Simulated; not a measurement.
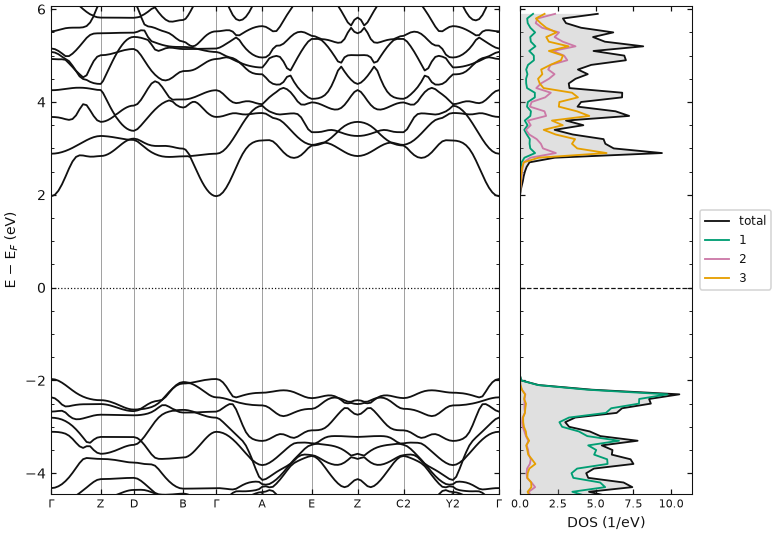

Band structure and density of states. Energies are counted from the Fermi level. The path runs straight from each named point to the next. The partial curves are projected on Löwdin-orthogonalised atomic shells.

The material is YScO3, space group Pm (No. 6), 5 atoms in the cell.

Computed with an electronic-structure code: DFT PBE, scalar-relativistic, plane waves, PAW, no spin polarisation, 6×6×4 k mesh, Gaussian smearing of 0.02 eV.

The numbered curves are projections. Which is which? The candidates: O, Sc, Y.

1 is O; 2 is Y; 3 is Sc.

Is there a gap? Give its size, its kind and where the band edges lie.

The bands leave a gap. The gap along this path is 3.94 eV and direct: both edges lie at Γ.

The structure is an invented one, so it need not be a known or stable phase.

Run time: the PBE single point behind this (5 atoms in its input) took 3.3 min of wall time on one thread of AMD EPYC 7571, with a peak memory of 0.56 GiB. The host was shared, so the time is rough. The program was a development build.
